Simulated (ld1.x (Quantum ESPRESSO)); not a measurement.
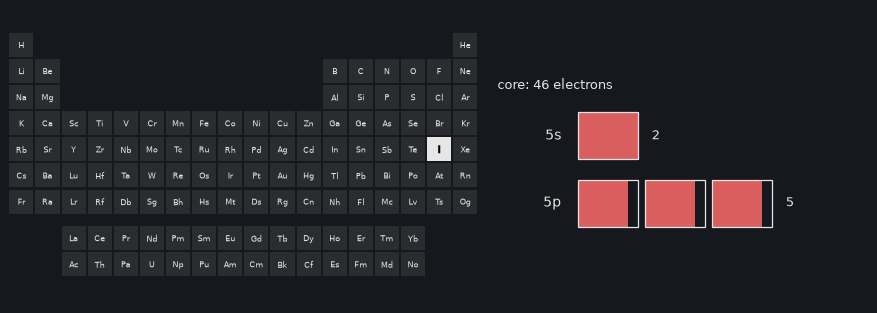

*Left, the place of iodine in the periodic table; right, the valence shells of the reference configuration: a box for each of the 2l + 1 orbitals, shaded by the share of the shell that is filled, with the electron count at the right.*

Pseudopotential generation, with input and output: I

System: iodine (I, Z = 53), core [Kr] 4d10, reference valence 5s2 5p5, valence charge 7.
Method: ultrasoft potential, PBEsol, scalar-relativistic, made with ld1.x (Quantum ESPRESSO) 7.5.

### Input file
```
 &input
   title='I', zed=53., rel=1, dft='PBESOL', iswitch=3,
   config='[Kr] 4d10 5s2 5p5 5d-2',
   nld=3, rlderiv=1.80, eminld=-3.0, emaxld=5.0, deld=0.02
 /
 &inputp
   pseudotype=3, tm=.true., lloc=-1, rcloc=1.00,
   nlcc=.true.,
   file_pseudopw='I.UPF', file_wfcaegen='ae.wfc', file_wfcncgen='nc.wfc', file_beta='beta', file_chi='chi', file_wfcusgen='us.wfc'
 /
5
5S  1  0   2.00   0.00  1.10  1.40  0.0
5S  1  0   0.00  -0.35  1.10  1.40  0.0
5P  2  1   5.00   0.00  1.50  1.65  0.0
5P  2  1   0.00  -0.15  1.50  1.65  0.0
5D  3  2  -2.00   0.45  1.10  1.25  0.0
 &test
   configts(1)='5s2 5p5'
 /
```

Hardware: 1 CPU thread, shared host.

Run as:
```bash
ld1.x < I.in > I.out
```

### Output
```
     Program LD1 v.7.5

     !!!!!!!!!!!!!!!!!!! WARNING !!!!!!!!!!!!!!!!!!!!!!!
     Message from routine ld1_readin:
     US requires at least two energies per channel 5D
     !!!!!!!!!!!!!!!!!!!!!!!!!!!!!!!!!!!!!!!!!!!!!!!!!!!
     --------------------------- All-electron run ----------------------------

     I
     scalar relativistic calculation

     atomic number is 53.00
     dft =PBESOL   lsd =0 sic =0 latt =0  beta=0.20 tr2=1.0E-14
     Exchange-correlation= PBESOL
                           (   1   4  10   8   0   0   0)
     mesh =1247 r(mesh) =  99.95380 a.u. xmin = -7.00 dx = 0.01250
     1 Ry =  13.60569312 eV, c = 137.03599908

     n l     nl                  e(Ry)          e(Ha)          e(eV)
     1 0     1S 1( 2.00)     -2423.1522     -1211.5761    -32968.6655
     2 0     2S 1( 2.00)      -374.4034      -187.2017     -5094.0174
     2 1     2P 1( 6.00)      -336.0910      -168.0455     -4572.7508
     3 0     3S 1( 2.00)       -75.5480       -37.7740     -1027.8832
     3 1     3P 1( 6.00)       -63.1349       -31.5674      -858.9936
     4 0     4S 1( 2.00)       -13.2540        -6.6270      -180.3301
     4 1     4P 1( 6.00)        -9.3621        -4.6811      -127.3785
     3 2     3D 1(10.00)       -44.5332       -22.2666      -605.9049
     4 2     4D 1(10.00)        -3.6904        -1.8452       -50.2098
     5 0     5S 1( 2.00)        -1.2824        -0.6412       -17.4481
     5 1     5P 1( 5.00)        -0.5217        -0.2608        -7.0974

     final scf error:  6.9E-15 reached in  24 iterations

     Etot =  -14226.855743 Ry,   -7113.427871 Ha, -193566.233338 eV

     Ekin =   14932.528507 Ry,    7466.264254 Ha,  203167.400422 eV
     Encl =  -34430.723132 Ry,  -17215.361566 Ha, -468453.852935 eV
     Eh   =    5627.370299 Ry,    2813.685150 Ha,   76564.273384 eV
     Exc  =    -356.031418 Ry,    -178.015709 Ha,   -4844.054210 eV

     normalization and overlap integrals

     s(1S/1S) =  1.000000  <r> =   0.0272  <r2> =    0.0010  r(max) =   0.0175
     s(2S/2S) =  1.000000  <r> =   0.1172  <r2> =    0.0162  r(max) =   0.0995
     s(2P/2P) =  1.000000  <r> =   0.1025  <r2> =    0.0128  r(max) =   0.0794
     s(3S/3S) =  1.000000  <r> =   0.3143  <r2> =    0.1129  r(max) =   0.2843
     s(3P/3P) =  1.000000  <r> =   0.3123  <r2> =    0.1131  r(max) =   0.2807
     s(4S/4S) =  1.000000  <r> =   0.7401  <r2> =    0.6189  r(max) =   0.6820
     s(4P/4P) =  1.000000  <r> =   0.7922  <r2> =    0.7153  r(max) =   0.7169
     s(3D/3D) =  1.000000  <r> =   0.2887  <r2> =    0.0986  r(max) =   0.2327
     s(4D/4D) =  1.000000  <r> =   0.9219  <r2> =    0.9959  r(max) =   0.7825
     s(5S/5S) =  1.000000  <r> =   1.9635  <r2> =    4.3733  r(max) =   1.6984
     s(5P/5P) =  1.000000  <r> =   2.4695  <r2> =    7.0537  r(max) =   2.0233

     ------------------------ End of All-electron run ------------------------

     --------------------- Generating US pseudopotential ---------------------

      Generating local potential from pseudized AE potential:
      Matching radius rcloc =   1.0000

      Local pseudo, rcloc= 1.005 Estimated cut-off energy=    24.61 Ry

      Computing core charge for nlcc:

       r > 1.41 : true rho core
       r < 1.41 : rho core = a sin(br)/r    a=   7.56  b=   1.92

      Integrated core pseudo-charge :   7.07

      Wfc   5S  rcut= 1.110  Using Troullier-Martins method
      Wfc-us  5S rcutus= 1.391  Estimated cut-off energy=    61.18 Ry

      Wfc   5S  rcut= 1.110  Using Troullier-Martins method
      Wfc-us  5S rcutus= 1.391  Estimated cut-off energy=    21.24 Ry

      Wfc   5P  rcut= 1.499  Using Troullier-Martins method
      Wfc-us  5P rcutus= 1.657  Estimated cut-off energy=    25.77 Ry

      Wfc   5P  rcut= 1.499  Using Troullier-Martins method
      Wfc-us  5P rcutus= 1.657  Estimated cut-off energy=    26.17 Ry

      Wfc   5D  rcut= 1.110  Using Troullier-Martins method
      Wfc-us  5D rcutus= 1.258  Estimated cut-off energy=   118.82 Ry

       Warning: n=1, l=0 expected 0 nodes, found 1
       Setting wfc to zero for this iteration
       (This warning will only be printed once per wavefunction)

       Zero norm: self consistency problem; state:  1 (l=  0, j=0.0)

     ------------------- End of pseudopotential generation -------------------

     --------------------------- All-electron run ----------------------------

     I
     scalar relativistic calculation

     atomic number is 53.00
     dft =PBESOL   lsd =0 sic =0 latt =0  beta=0.20 tr2=1.0E-14
     Exchange-correlation= PBESOL
                           (   1   4  10   8   0   0   0)
     mesh =1247 r(mesh) =  99.95380 a.u. xmin = -7.00 dx = 0.01250
     1 Ry =  13.60569312 eV, c = 137.03599908

     n l     nl                  e(Ry)          e(Ha)          e(eV)
     1 0     1S 1( 2.00)     -2423.1522     -1211.5761    -32968.6655
     2 0     2S 1( 2.00)      -374.4034      -187.2017     -5094.0174
     2 1     2P 1( 6.00)      -336.0910      -168.0455     -4572.7508
     3 0     3S 1( 2.00)       -75.5480       -37.7740     -1027.8832
     3 1     3P 1( 6.00)       -63.1349       -31.5674      -858.9936
     4 0     4S 1( 2.00)       -13.2540        -6.6270      -180.3301
     4 1     4P 1( 6.00)        -9.3621        -4.6811      -127.3785
     3 2     3D 1(10.00)       -44.5332       -22.2666      -605.9049
     4 2     4D 1(10.00)        -3.6904        -1.8452       -50.2098
     5 0     5S 1( 2.00)        -1.2824        -0.6412       -17.4481
     5 1     5P 1( 5.00)        -0.5217        -0.2608        -7.0974

     final scf error:  6.9E-15 reached in  24 iterations

     Etot =  -14226.855743 Ry,   -7113.427871 Ha, -193566.233338 eV

     Ekin =   14932.528507 Ry,    7466.264254 Ha,  203167.400422 eV
     Encl =  -34430.723132 Ry,  -17215.361566 Ha, -468453.852935 eV
     Eh   =    5627.370299 Ry,    2813.685150 Ha,   76564.273384 eV
     Exc  =    -356.031418 Ry,    -178.015709 Ha,   -4844.054210 eV

     normalization and overlap integrals

     s(1S/1S) =  1.000000  <r> =   0.0272  <r2> =    0.0010  r(max) =   0.0175
     s(2S/2S) =  1.000000  <r> =   0.1172  <r2> =    0.0162  r(max) =   0.0995
     s(2P/2P) =  1.000000  <r> =   0.1025  <r2> =    0.0128  r(max) =   0.0794
     s(3S/3S) =  1.000000  <r> =   0.3143  <r2> =    0.1129  r(max) =   0.2843
     s(3P/3P) =  1.000000  <r> =   0.3123  <r2> =    0.1131  r(max) =   0.2807
     s(4S/4S) =  1.000000  <r> =   0.7401  <r2> =    0.6189  r(max) =   0.6820
     s(4P/4P) =  1.000000  <r> =   0.7922  <r2> =    0.7153  r(max) =   0.7169
     s(3D/3D) =  1.000000  <r> =   0.2887  <r2> =    0.0986  r(max) =   0.2327
     s(4D/4D) =  1.000000  <r> =   0.9219  <r2> =    0.9959  r(max) =   0.7825
     s(5S/5S) =  1.000000  <r> =   1.9635  <r2> =    4.3733  r(max) =   1.6984
     s(5P/5P) =  1.000000  <r> =   2.4695  <r2> =    7.0537  r(max) =   2.0233

     ------------------------ End of All-electron run ------------------------

     Computing logarithmic derivative in   1.79675
       Zero norm: self consistency problem; state:  1 (l=  0, j=0.0)

       Warning: n=2, l=1 expected 0 nodes, found 1
       Setting wfc to zero for this iteration
       (This warning will only be printed once per wavefunction)

       Zero norm: self consistency problem; state:  2 (l=  1, j=0.0)
       Zero norm: self consistency problem; state:  1 (l=  0, j=0.0)
       Zero norm: self consistency problem; state:  2 (l=  1, j=0.0)
       Zero norm: self consistency problem; state:  1 (l=  0, j=0.0)
       Zero norm: self consistency problem; state:  2 (l=  1, j=0.0)

 %%%%%%%%%%%%%%%%%%%%%%%%%%%%%%%%%%%%%%%%%%%%%%%%%%%%%%%%%%%%%%%%%%%%%%%%%%%%%%
     Error in routine run_pseudo (1):
     Errors in PS-KS equation
 %%%%%%%%%%%%%%%%%%%%%%%%%%%%%%%%%%%%%%%%%%%%%%%%%%%%%%%%%%%%%%%%%%%%%%%%%%%%%%

     stopping ...
```

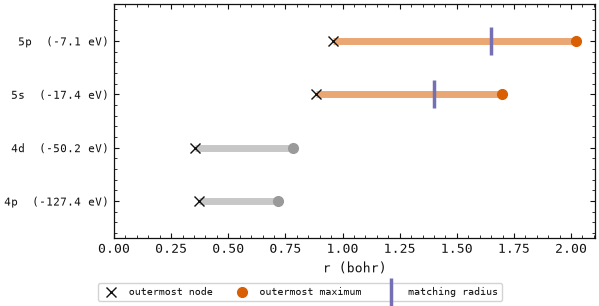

*Outer shells of the all-electron reference atom: each bar runs from the outermost node (or the nucleus) to the outermost maximum of u(r); the tick is the radius chosen for the pseudo-wave. Shells without a tick have no pseudo-wave of their own. Levels, nodes and maxima are from ld1.x, scalar-relativistic.*

- Radii against the shells: 5s: 1.40 bohr, between node and maximum; 5p: 1.65 bohr, between node and maximum.

### Outcome

- outcome: ended with an error
- wall time: 0.57 s

### Diagnosis

The generator stopped with the message “run_pseudo: Errors in PS-KS equation”. In words: the pseudo-atom solver did not find the valence states with the expected number of nodes, which is the usual sign of a ghost state.
